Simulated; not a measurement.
# Single-point calculation, with input and output: La$_{8}$ZnGa$_{7}$O$_{24}$ (part 1 of 2)

System: La$_{8}$ZnGa$_{7}$O$_{24}$ (defect cell, 40 atoms in the cell).
Method: DFT, HSE06, PAW, plane waves (unnamed code).

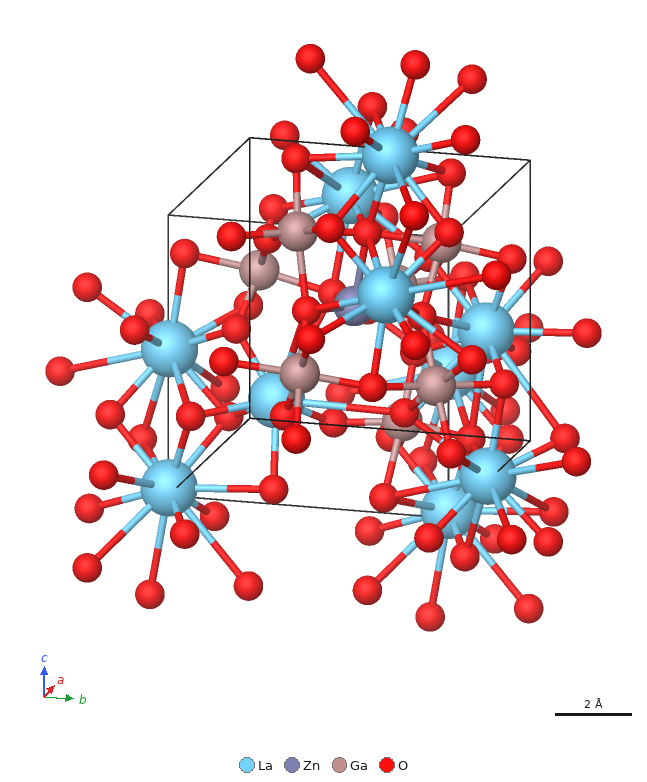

*The input geometry (ball-and-stick view of the cell of the calculation, seen at an oblique angle; bonded neighbours outside the cell are drawn too).*

Input file:
```yaml
crystal:
  lattice:
    - [7.729308, 0.000000, 0.000000]
    - [0.000000, 7.729308, 0.000000]
    - [0.000000, 0.000000, 7.729308]
  atoms:
    - { symbol: La, position: [0.014415, 0.998283, 0.023671] }
    - { symbol: La, position: [0.021904, 0.998154, 0.517479] }
    - { symbol: La, position: [0.985815, 0.505377, 0.982062] }
    - { symbol: La, position: [0.946338, 0.502106, 0.494668] }
    - { symbol: La, position: [0.509524, 0.992283, 0.008547] }
    - { symbol: La, position: [0.519143, 0.984032, 0.522684] }
    - { symbol: La, position: [0.493211, 0.505913, 0.974576] }
    - { symbol: La, position: [0.281258, 0.304118, 0.288115], spin: 0.125 }
    - { symbol: Zn, position: [0.543944, 0.504111, 0.566508], spin: 0.125 }
    - { symbol: Ga, position: [0.257139, 0.250097, 0.752818] }
    - { symbol: Ga, position: [0.258217, 0.760028, 0.255322] }
    - { symbol: Ga, position: [0.253356, 0.742496, 0.740656] }
    - { symbol: Ga, position: [0.751414, 0.249919, 0.247542] }
    - { symbol: Ga, position: [0.753401, 0.242397, 0.753019] }
    - { symbol: Ga, position: [0.733317, 0.740934, 0.249212] }
    - { symbol: Ga, position: [0.753844, 0.754769, 0.753956] }
    - { symbol: O, position: [0.221607, 0.311145, 0.986179], spin: 0.125 }
    - { symbol: O, position: [0.280424, 0.161032, 0.529495], spin: 0.125 }
    - { symbol: O, position: [0.232500, 0.701689, 0.984914] }
    - { symbol: O, position: [0.267065, 0.801832, 0.500696] }
    - { symbol: O, position: [0.816543, 0.218460, 0.994110] }
    - { symbol: O, position: [0.680704, 0.295544, 0.495388] }
    - { symbol: O, position: [0.772798, 0.784252, 0.999354] }
    - { symbol: O, position: [0.702075, 0.700555, 0.501412] }
    - { symbol: O, position: [0.988691, 0.218952, 0.302635], spin: 0.125 }
    - { symbol: O, position: [0.999921, 0.286034, 0.700620] }
    - { symbol: O, position: [0.985815, 0.796889, 0.276350] }
    - { symbol: O, position: [0.998774, 0.710995, 0.719593] }
    - { symbol: O, position: [0.528809, 0.261476, 0.159353], spin: 0.125 }
    - { symbol: O, position: [0.509068, 0.207461, 0.791798] }
    - { symbol: O, position: [0.489958, 0.699862, 0.215860] }
    - { symbol: O, position: [0.504721, 0.783294, 0.773206] }
    - { symbol: O, position: [0.274878, 0.999522, 0.206583], spin: 0.125 }
    - { symbol: O, position: [0.214837, 0.995892, 0.803306] }
    - { symbol: O, position: [0.138888, 0.549707, 0.265575], spin: 0.125 }
    - { symbol: O, position: [0.317492, 0.493586, 0.673750] }
    - { symbol: O, position: [0.710741, 0.991344, 0.281207] }
    - { symbol: O, position: [0.782118, 0.997808, 0.707830] }
    - { symbol: O, position: [0.782593, 0.500498, 0.210378] }
    - { symbol: O, position: [0.725093, 0.498525, 0.777527] }
  symmetry: { detect: false }
kpoints:
  mp_grid: { grid: [1, 1, 1], shift: [0.25, 0.25, 0.25] }
hamiltonian:
  xc: hse06
magnetization:
  spin_polarized: true
scf:
  occupations: { method: fermi_dirac, width: 0.01 }
output:
  forces: true
  eigenvalues: true
  populations: true
  eigenstates: { kpoints: [[0.25, 0.25, 0.25]], e_range: [-6.0, 6.0], localisation: true }
```

Command:
```bash
dft run in.yaml --threads 8 --pin off --max-ram 13300MiB --runs-dir r --events-out ev --progress --plain
```

Log:
```
La: projections on atomic orbitals take those of the free atom [Kr 4d10] 4f0 5s2 5p6 5d1 6s2, of charge +0.00 (hamiltonian.pseudopotentials.projection_atoms); the dataset's partial waves leave at most 1.9e-5 of an orbital's norm unspanned inside its sphere
Pseudopotentials: kind: paw
Functional definition: HSE06
  parameter a = 0.25
  parameter omega = 0.11/bohr
  exchange = pbe_x - a*pbe_x_sr(omega) + a*exact_x_sr(omega)
  correlation = pbe_c
Crystal: 40 atoms, lattice volume = 461.766 Å³
Basis set: ecut = 420 eV, 9045 PW (Γ), exchange–correlation on 108×108×108 points (8 copies of the dense FFT grid, shifted against one another)
Bands: 208, of which v1, the nominal top of the filled ones, is band 168 counted from 1 (167 counted from 0)
Symmetry: 1 space group operations
k-points: 1
Non-local potential: La, projectors of the file, l = 0: 3, l = 1: 2, l = 2: 2, l = 3: 3
Non-local potential: Zn, projectors of the file, l = 0: 2, l = 1: 2, l = 2: 3, l = 3: 1
Non-local potential: Ga, projectors of the file, l = 0: 2, l = 1: 2, l = 2: 3, l = 3: 1
Non-local potential: O, projectors of the file, l = 0: 2, l = 1: 2, l = 2: 1
PAW form: soft (Blöchl's): semilocal exchange-correlation on the pseudo side does not see the compensation charge
PAW frozen core: La, regenerated for the run's functional, and the local potential with it (the file was generated under x = pbe(κ = 0.804, μ = 0.2195149727645171), c = pbe(β = 0.06672455060314922))
PAW frozen core: Zn, regenerated for the run's functional, and the local potential with it (the file was generated under x = pbe(κ = 0.804, μ = 0.2195149727645171), c = pbe(β = 0.06672455060314922))
PAW frozen core: Ga, regenerated for the run's functional, and the local potential with it (the file was generated under x = pbe(κ = 0.804, μ = 0.2195149727645171), c = pbe(β = 0.06672455060314922))
PAW frozen core: O, regenerated for the run's functional, and the local potential with it (the file was generated under x = pbe(κ = 0.804, μ = 0.2195149727645171), c = pbe(β = 0.06672455060314922))
PAW one-centre angular grid: La, 590 points (default); XC on 64 Gauss nodes
PAW one-centre angular grid: Zn, 590 points (default); XC on 64 Gauss nodes
PAW one-centre angular grid: Ga, 590 points (default); XC on 64 Gauss nodes
PAW one-centre angular grid: O, 110 points (default); XC on 96 Gauss nodes
Initial density: superposition of atomic densities (chi_scale 0.1, normalization cell, long waves kept (reshape's long-wave potential 0.06 eV rms))
Starting moments: Σ|m| = 1 μB on 8 of 40 sites
Initial wavefunctions: pseudopotential atomic-orbital guess
Functional: x = pbe(κ = 0.804, μ = 0.2195149727645171), c = pbe(β = 0.06672455060314922), warm-up for x = pbe(κ = 0.804, μ = 0.2195149727645171) + 0.25 (exact − pbe) at short range (hse, ω = 0.20786987370883472 Å⁻¹), c = pbe(β = 0.06672455060314922); HSE06 as pw.x's `hse` composes it (authors' and Libxc's form: `xc: wpbeh`)
iter 1 solved again at ethr=9.97e-3 eV; its pass at ethr=1.00e-1 eV (dr2=3.34e1 eV) is discarded
SCF iter   1: F=—  HF=-93466.266246 eV  |F-HF|=—  |Δ(HF+E_count)|=         —  Δρ=4.24e-2 (↑3.74e-2 ↓4.24e-2)  dr2=3.33e1  dr2_m=2.22e-1  M=0.596 μB ∫|m|=0.688 μB  β_m=0.30  ethr=9.97e-3  ⟨swp⟩=3.0  Hψ=1980  notcnv=0
preconditioner: auto → none  [insulator: Δε(μ)=0.027 eV  Ē_g=11.923 eV  σ=0.010 eV  W_gap=0.60  n_scr=146 (ndim 8)  ℏωp=30.9 eV  f_vac=0.000  D(μ)=32.27/eV (n_scr^D=364)]
SCF iter   2: F=—  HF=-93459.506802 eV  |F-HF|=—  |Δ(HF+E_count)|=    6.76e0  Δρ=2.64e-2 (↑2.56e-2 ↓2.64e-2)  dr2=9.24e0  dr2_m=8.92e-2  M=0.988 μB ∫|m|=1.040 μB  β_m=0.30  ethr=9.95e-3  ⟨swp⟩=8.0  Hψ=1300  notcnv=0  defer=14
SCF iter   3: F=—  HF=-93458.829332 eV  |F-HF|=—  |Δ(HF+E_count)|=   6.77e-1  Δρ=2.42e-2 (↑1.51e-2 ↓2.42e-2)  dr2=5.01e0  dr2_m=3.56e-1  M=1.000 μB ∫|m|=1.085 μB  β_m=0.30  ethr=2.76e-3  ⟨swp⟩=11.0  Hψ=1261  notcnv=0  defer=2
SCF iter   4: F=—  HF=-93458.354728 eV  |F-HF|=—  |Δ(HF+E_count)|=   4.75e-1  Δρ=1.00e-2 (↑9.90e-3 ↓1.00e-2)  dr2=9.86e-1  dr2_m=3.59e-2  M=1.000 μB ∫|m|=1.067 μB  β_m=0.30  ethr=1.49e-3  ⟨swp⟩=10.0  Hψ=1038  notcnv=0  defer=2
SCF iter   5: F=—  HF=-93458.409713 eV  |F-HF|=—  |Δ(HF+E_count)|=   5.50e-2  Δρ=7.37e-3 (↑4.91e-3 ↓7.37e-3)  dr2=2.06e-1  dr2_m=7.94e-2  M=1.000 μB ∫|m|=1.082 μB  β_m=0.30  ethr=2.94e-4  ⟨swp⟩=10.5  Hψ=1319  notcnv=0  defer=6
SCF iter   6: F=—  HF=-93458.443531 eV  |F-HF|=—  |Δ(HF+E_count)|=   3.38e-2  Δρ=3.15e-3 (↑3.15e-3 ↓3.05e-3)  dr2=5.15e-2  dr2_m=2.64e-2  M=1.000 μB ∫|m|=1.088 μB  β_m=0.30  ethr=6.14e-5  ⟨swp⟩=11.0  Hψ=1340  notcnv=0  defer=3
SCF iter   7: F=—  HF=-93458.451856 eV  |F-HF|=—  |Δ(HF+E_count)|=   8.33e-3  Δρ=2.58e-3 (↑2.18e-3 ↓2.58e-3)  dr2=7.43e-3  dr2_m=2.20e-2  M=1.000 μB ∫|m|=1.094 μB  β_m=0.30  ethr=1.54e-5  ⟨swp⟩=11.0  Hψ=1349  notcnv=0
SCF iter   8: F=—  HF=-93458.457849 eV  |F-HF|=—  |Δ(HF+E_count)|=   5.99e-3  Δρ=1.97e-3 (↑1.69e-3 ↓1.97e-3)  dr2=1.71e-3  dr2_m=1.35e-2  M=1.000 μB ∫|m|=1.099 μB  β_m=0.30  ethr=2.22e-6  ⟨swp⟩=11.5  Hψ=1360  notcnv=0
SCF iter   9: F=—  HF=-93458.461319 eV  |F-HF|=—  |Δ(HF+E_count)|=   3.47e-3  Δρ=1.49e-3 (↑1.31e-3 ↓1.49e-3)  dr2=4.19e-4  dr2_m=8.17e-3  M=1.000 μB ∫|m|=1.103 μB  β_m=0.30  ethr=5.11e-7  ⟨swp⟩=10.0  Hψ=1225  notcnv=0
Mixer restart at iter 9: flushing history
spin-set hold released at iteration 9 (site moments contracting): the magnetisation degrees of freedom join the quasi-Newton model from the next iteration; the mixer history was flushed
SCF iter  10: F=—  HF=-93458.463224 eV  |F-HF|=—  |Δ(HF+E_count)|=   1.91e-3  Δρ=1.16e-3 (↑1.04e-3 ↓1.16e-3)  dr2=2.13e-4  dr2_m=5.02e-3  M=1.000 μB ∫|m|=1.106 μB  β_m=0.65  ethr=1.25e-7  ⟨swp⟩=4.0  Hψ=995  notcnv=0
SCF iter  11: F=—  HF=-93458.467989 eV  |F-HF|=—  |Δ(HF+E_count)|=   4.76e-3  Δρ=9.18e-4 (↑4.31e-4 ↓9.18e-4)  dr2=1.07e-2  dr2_m=4.05e-4  M=1.000 μB ∫|m|=1.116 μB  β_m=0.43  ethr=6.35e-8  ⟨swp⟩=6.0  Hψ=1851  notcnv=0  defer=18
SCF iter  12: F=—  HF=-93458.466314 eV  |F-HF|=—  |Δ(HF+E_count)|=   1.67e-3  Δρ=1.22e-4 (↑1.05e-4 ↓1.22e-4)  dr2=1.02e-4  dr2_m=3.05e-5  M=1.000 μB ∫|m|=1.117 μB  β_m=0.48  ethr=6.35e-8  ⟨swp⟩=6.0  Hψ=1782  notcnv=0  defer=18
SCF iter  13: F=—  HF=-93458.466318 eV  |F-HF|=—  |Δ(HF+E_count)|=   3.98e-6  Δρ=6.96e-5 (↑6.96e-5 ↓6.42e-5)  dr2=6.19e-5  dr2_m=7.29e-6  M=1.000 μB ∫|m|=1.117 μB  β_m=0.44  ethr=3.06e-8  ⟨swp⟩=7.0  Hψ=954  notcnv=0
SCF iter  14: F=—  HF=-93458.466316 eV  |F-HF|=—  |Δ(HF+E_count)|=   2.30e-6  Δρ=7.28e-5 (↑2.40e-5 ↓7.28e-5)  dr2=3.17e-5  dr2_m=7.23e-6  M=1.000 μB ∫|m|=1.117 μB  β_m=0.38  ethr=1.85e-8  ⟨swp⟩=4.0  Hψ=929  notcnv=0
SCF iter  15: F=-93458.466310 eV  HF=-93458.466314 eV  |F-HF|=4.92e-6  |Δ(HF+E_count)|=   1.21e-6  Δρ=2.43e-5 (↑2.25e-5 ↓2.43e-5)  dr2=6.13e-6  dr2_m=1.28e-6  M=1.000 μB ∫|m|=1.116 μB  ethr=9.47e-9  ⟨swp⟩=3.5  Hψ=843  notcnv=0
SCF 1 stopped early in 15 iterations: F = -93458.466310 eV  dr2 = 6.13e-6
  greatest PAW one-centre occupation: 0.998 electrons in one spin orbital (limit 2), on the Ga atom at site 15 (counted from 0), in its partial waves of l = 2
Initial density: handed on by an earlier stage of this run
Starting moments: Σ|m| = 1 μB on 8 of 40 sites; this step starts from the density that it was given
Initial wavefunctions: those handed on with the density
Functional: x = pbe(κ = 0.804, μ = 0.2195149727645171) + 0.25 (exact − pbe) at short range (hse, ω = 0.20786987370883472 Å⁻¹), c = pbe(β = 0.06672455060314922); HSE06 as pw.x's `hse` composes it (authors' and Libxc's form: `xc: wpbeh`)
Exchange kernel: α = 0.2500, screened, ω = 0.2079 Å⁻¹, Wigner–Seitz truncation, v(0) = 756.4176 eV·Å³, q-mesh 1×1×1, nearest image of the exchange supercell L = 7.73 Å, pair-density grid 40×40×40, without the augmentation charges, whose exchange is taken in its separable form (sized by the pseudopotential files, 54×54×54 at the most)
Frozen-core exchange: fock
SCF iter   1: F=—  HF=-93495.896855 eV  |F-HF|=—  |Δ(HF+E_count)|=         —  Δρ=8.98e-3 (↑7.51e-3 ↓8.98e-3)  dr2=1.12e0  dr2_m=2.79e-2  M=1.000 μB ∫|m|=1.180 μB  β_m=0.30  ethr=1.83e-8  ⟨swp⟩=20.0  Hψ=3805  notcnv=23
preconditioner: auto → none  [insulator: Δε(μ)=1.676 eV  Ē_g=18.806 eV  σ=0.010 eV  W_gap=1.00  n_scr=146 (ndim 8)  ℏωp=31.6 eV  f_vac=0.001  D(μ)=0.00/eV (n_scr^D=0)]
SCF iter   2: F=—  HF=-93495.841824 eV  |F-HF|=—  |Δ(HF+E_count)|=   5.50e-2  Δρ=6.22e-3 (↑5.27e-3 ↓6.22e-3)  dr2=3.33e-1  dr2_m=2.63e-2  M=1.000 μB ∫|m|=1.188 μB  β_m=0.43  ethr=1.83e-8  ⟨swp⟩=10.5  Hψ=2701  notcnv=0  defer=39
hybrid outer 1: dexx = +3.565e-1 eV, tail = 1.26e-3 eV
preconditioner: auto → none  [insulator: Δε(μ)=1.735 eV  Ē_g=17.177 eV  σ=0.010 eV  W_gap=1.00  n_scr=146 (ndim 8)  ℏωp=30.9 eV  f_vac=0.002  D(μ)=0.00/eV (n_scr^D=0)]
SCF iter   3: F=—  HF=-93495.746918 eV  |F-HF|=—  |Δ(HF+E_count)|=   1.66e-6  Δρ=4.36e-5 (↑3.92e-5 ↓4.36e-5)  dr2=1.63e-5  dr2_m=1.78e-6  M=1.000 μB ∫|m|=1.197 μB  β_m=0.55  ethr=1.10e-8  ⟨swp⟩=6.5  Hψ=1347  notcnv=0
SCF iter   4: F=—  HF=-93495.746914 eV  |F-HF|=—  |Δ(HF+E_count)|=   4.74e-6  Δρ=2.20e-5 (↑1.64e-5 ↓2.20e-5)  dr2=2.64e-6  dr2_m=1.02e-6  M=1.000 μB ∫|m|=1.197 μB  β_m=0.59  ethr=4.76e-9  ⟨swp⟩=7.0  Hψ=1172  notcnv=0
SCF iter   5: F=—  HF=-93495.746914 eV  |F-HF|=—  |Δ(HF+E_count)|=   4.34e-7  Δρ=1.30e-5 (↑1.30e-5 ↓9.42e-6)  dr2=1.86e-6  dr2_m=1.80e-7  M=1.000 μB ∫|m|=1.197 μB  β_m=0.49  ethr=7.53e-10  ⟨swp⟩=9.0  Hψ=1292  notcnv=0
SCF iter   6: F=—  HF=-93495.746914 eV  |F-HF|=—  |Δ(HF+E_count)|=   3.91e-7  Δρ=5.79e-6 (↑5.02e-6 ↓5.79e-6)  dr2=2.20e-7  dr2_m=7.83e-8  M=1.000 μB ∫|m|=1.197 μB  β_m=0.54  ethr=5.26e-10  ⟨swp⟩=9.5  Hψ=1069  notcnv=0
SCF iter   7: F=—  HF=-93495.746914 eV  |F-HF|=—  |Δ(HF+E_count)|=   5.95e-9  Δρ=2.58e-6 (↑1.98e-6 ↓2.58e-6)  dr2=3.84e-8  dr2_m=1.44e-8  M=1.000 μB ∫|m|=1.197 μB  β_m=0.58  ethr=6.32e-11  ⟨swp⟩=8.0  Hψ=1424  notcnv=0
SCF iter   8: F=—  HF=-93495.746914 eV  |F-HF|=—  |Δ(HF+E_count)|=  5.82e-10  Δρ=1.40e-6 (↑8.25e-7 ↓1.40e-6)  dr2=1.48e-8  dr2_m=2.73e-9  M=1.000 μB ∫|m|=1.197 μB  β_m=0.59  ethr=1.07e-11  ⟨swp⟩=10.5  Hψ=1329  notcnv=0
SCF iter   9: F=—  HF=-93495.746914 eV  |F-HF|=—  |Δ(HF+E_count)|=   1.94e-9  Δρ=4.68e-7 (↑4.68e-7 ↓3.99e-7)  dr2=2.85e-9  dr2_m=1.42e-10  M=1.000 μB ∫|m|=1.197 μB  β_m=0.58  ethr=4.21e-12  ⟨swp⟩=10.5  Hψ=1342  notcnv=0
SCF iter  10: F=-93495.746914 eV  HF=-93495.746914 eV  |F-HF|=3.06e-10  |Δ(HF+E_count)|=  9.17e-10  Δρ=1.95e-7 (↑1.80e-7 ↓1.95e-7)  dr2=3.82e-10  dr2_m=5.57e-11  M=1.000 μB ∫|m|=1.197 μB  ethr=2.13e-12 (applied; sched 1.00e-12)  ⟨swp⟩=11.0  Hψ=896  notcnv=0
SCF 3 converged in 10 iterations: F = -93495.746914 eV  dr2 = 3.82e-10
  Residual-converged pass: ⟨swp⟩=3.0  Hψ=1086  notcnv=0  max |occ|·‖R‖ = 1.4e-7 eV (tolerance 2.7e-7 eV)  dr2=3.32e-10  dr2_m=6.14e-11  dr2_onsite=2.94e-11  max |Δocc| = 0.0e0
hybrid outer 2: dexx = +3.439e-5 eV, tail = 4.08e-7 eV, Δε = 7.34e-3 eV (about 1.84e-4 eV left of the loop's levels), ΔF = 2.12e-2 eV/Å (tail 3.29e-3)
```

Run time: the HSE06 single point behind this (40 atoms in its input) took 2.2 min (wall time) on 8 threads of Intel Xeon 6975P-C. The host was shared, and the unnamed code was a development build.
